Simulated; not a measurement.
**UHSE06/def2-TZVP run of CH4N (methyl amino radical)**

What is the electronic atomisation energy of CH4N (methyl amino radical) at UHSE06/def2-TZVP? 

The results are computed with an electronic-structure code.

53 further runs of the same task are left out: 53 set aside as unsound or not needed.

**1. Starting point**

CH4N has 6 atoms, charge 0, and is taken as a doublet. SMILES: `C[NH]`. Geometry: relaxed at PBE0-D4/def2-TZVP.

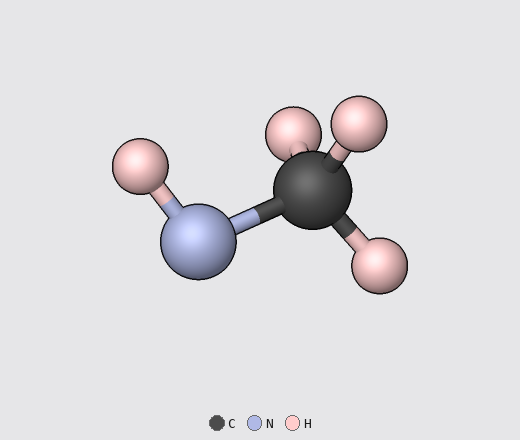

Viewed from a chosen angle; carbon dark grey, nitrogen light blue, hydrogen pink.

**2. A single-point energy at UHSE06/def2-TZVP**

The input, in.yaml:

```yaml
crystal:
  periodic: [false, false, false]
  atoms:
    - symbol: C
      position_ang: [-0.068100, -0.273300, -0.237300]
    - symbol: N
      position_ang: [-0.284200, 0.423100, 0.992400]
    - symbol: H
      position_ang: [-0.267300, 0.373500, -1.106000]
    - symbol: H
      position_ang: [-0.712900, -1.151300, -0.303700]
    - symbol: H
      position_ang: [0.978900, -0.597100, -0.342200]
    - symbol: H
      position_ang: [0.353600, 1.225100, 0.996700]
basis:
  gaussian:
    orbitals: def2-TZVP
output: {orbitals: {seedname: orbitals}}
hamiltonian:
  xc: hse06
accuracy: high
magnetization:
  spin_polarized: true
  initial_magnetization: 1
```

The run is started by

```sh
dft run in.yaml --threads 1 --pin off --max-ram 3480MiB --events-out events.jsonl --progress --plain --runs-dir runs
```

Log:

```text
Warning: RAYON_NUM_THREADS=1 ignored (pool sized by the plan → 1); use --threads N
Functional definition: HSE06
  name "HSE06"
  parameter a = 0.25
  parameter omega = 0.11/bohr
  exchange = pbe_x - a*pbe_x_sr(omega) + a*exact_x_sr(omega)
  correlation = pbe_c
1574 factors; integrals over basis functions are off by at most 3.6e-9 eV
73 factors; integrals over basis functions are off by at most 1.3e-9 eV
mean field evaluation 1: about -2583.3716 eV, gradient 3.2e1 eV
mean field evaluation 2: about -2581.2504 eV, gradient 3.8e1 eV
mean field evaluation 4: about -2587.9701 eV, gradient 2.0e0 eV
mean field evaluation 8: about -2588.0002 eV, gradient 5.5e-2 eV
mean field evaluation 16: about -2588.0002 eV, gradient 1.4e-5 eV
mean field -2588.00019759 eV, -95.1072530518 hartree, gradient 5.3e-8 eV, S^2 0.754373; 0 other end points of the search recorded, 0 dependent functions left out
reference -2588.00020052 eV, -95.1072531597 hartree; 9, 8 occupied and 77, 78 virtual orbitals, 1574 factors
Total energy: -2588.00020052 eV, -95.1072531597 hartree
```

It took 5.7 s on 1 thread of Arm Neoverse V2, shared host; peak memory 0.25 GiB.

**3. The C atom, same level**

The input, run.yaml:

```yaml
crystal:
  periodic: [false, false, false]
  atoms:
    - {symbol: C, position_ang: [0.000000, 0.000000, 0.000000]}
basis:
  gaussian:
    orbitals: def2-TZVP
magnetization:
  spin_polarized: true
  initial_magnetization: 2
hamiltonian:
  xc: hse06
accuracy: high
```

Run the same way, it converges to -37.80300 Eh (log not shown).

**4. The H atom, same level**

The input, in.yaml:

```yaml
crystal:
  periodic: [false, false, false]
  atoms:
    - symbol: H
      position_ang: [0.000000, 0.000000, 0.000000]
basis:
  gaussian: {orbitals: def2-TZVP}
accuracy: high
hamiltonian: {xc: hse06}
magnetization: {spin_polarized: true, initial_magnetization: 1}
total_charge: 0
```

The run is started by

```sh
dft run in.yaml --threads 1 --pin off --max-ram 3480MiB --events-out events.jsonl --progress --plain --runs-dir runs
```

Log:

```text
Warning: RAYON_NUM_THREADS=1 ignored (pool sized by the plan → 1); use --threads N
Functional definition: HSE06
  name "HSE06"
  parameter a = 0.25
  parameter omega = 0.11/bohr
  exchange = pbe_x - a*pbe_x_sr(omega) + a*exact_x_sr(omega)
  correlation = pbe_c
21 factors; integrals over basis functions are off by at most 4.9e-8 eV
14 factors; integrals over basis functions are off by at most 2.9e-10 eV
mean field evaluation 1: about -13.6267 eV, gradient 1.2e-1 eV
mean field evaluation 2: about -13.6260 eV, gradient 1.2e-1 eV
mean field evaluation 4: about -13.6261 eV, gradient 3.5e-4 eV
mean field evaluation 8: about -13.6261 eV, gradient 2.4e-10 eV
mean field -13.62611853 eV, -0.5007506200 hartree, gradient 7.1e-9 eV, S^2 0.750000; 0 other end points of the search recorded, 0 dependent functions left out
reference -13.62612104 eV, -0.5007507122 hartree; 1, 0 occupied and 5, 6 virtual orbitals, 21 factors
Total energy: -13.62612104 eV, -0.5007507122 hartree
```

Wall time 0.18 s (1 thread of Arm Neoverse V2, shared host).

**5. The N atom, same level**

The input, run.yaml:

```yaml
crystal:
  periodic: [false, false, false]
  atoms:
    - {symbol: "N", position_ang: [0.000000, 0.000000, 0.000000]}
basis:
  gaussian: {orbitals: def2-TZVP}
accuracy: high
magnetization: {spin_polarized: true, initial_magnetization: 3}
hamiltonian: {xc: {name: HSE06}}
total_charge: 0
```

Run the same way, it converges to -54.54099 Eh (log not shown).

**6. Summary of results**

Level: UHSE06/def2-TZVP.

| quantity | value |
| --- | --- |
| molecule: total energy | -95.10725 Eh |
| molecule: HOMO energy (highest over α and β) | -7.26 eV |
| molecule: LUMO energy (lowest over α and β) | -2.49 eV |
| molecule: ⟨S²⟩ | 0.754 |
| C atom: total energy | -37.80300 Eh |
| C atom: ⟨S²⟩ | 2.004 |
| H atom: total energy | -0.50075 Eh |
| H atom: ⟨S²⟩ | 0.750 |
| N atom: total energy | -54.54099 Eh |
| N atom: ⟨S²⟩ | 3.753 |
| electronic atomisation energy | 20.688 eV |

Taking the molecule apart into free atoms costs 20.69 eV (1996 kJ/mol), before zero-point energy and without spin-orbit coupling.
